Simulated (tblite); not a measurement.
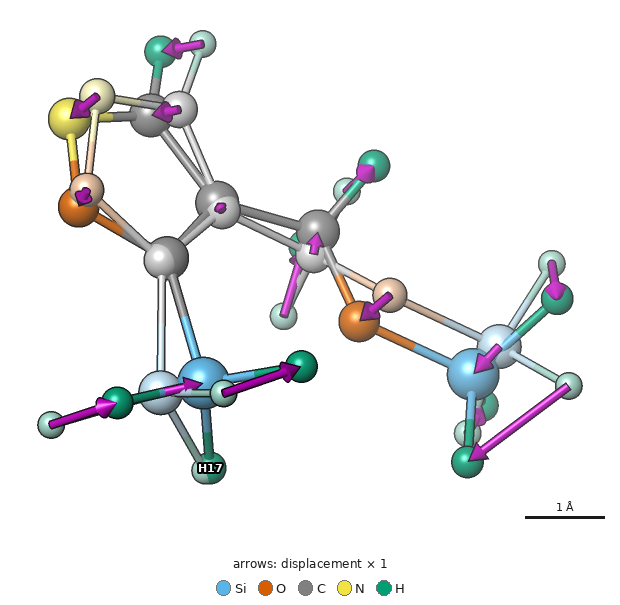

This is a relaxation of C₄H₉NO₂Si₂. The starting structure is drawn faded, the final one solid; purple arrows show the displacements, at their true length. The two geometries are superimposed by the best rigid fit.

The picture is a ball-and-stick view, seen at a tilt.

Method: tblite, GFN2-xTB geometry optimisation, gas phase. 

### Atoms of which element are displaced furthest, and by how much?

Hydrogen: up to 1.61 Å, against 0.57 Å for oxygen.

### What happened in the run?

The energy falls by 32.3 kJ/mol in 156 geometry steps. The largest move after the best rigid fit is that of an H atom, 1.61 Å. By element the largest moves are H 1.61 Å, O 0.57 Å, Si 0.56 Å, N 0.53 Å, C 0.43 Å. Near-neighbour distances that change, for instance: O–Si 1.677 → 1.627 Å, C–O 1.376 → 1.341 Å, H–Si 1.482 → 1.452 Å, C–N 1.332 → 1.304 Å. Bond angles that change, for instance: O–Si–H 109.6° → 99.1°, Si–O–C 118.0° → 126.7°, C–Si–H 110.7° → 105.2°. Among other motions, torsion angles change about C–C by about 50°, C–Si by about 30°. The run took 1.3 s on 1 thread of Arm Neoverse V1, on a shared host.
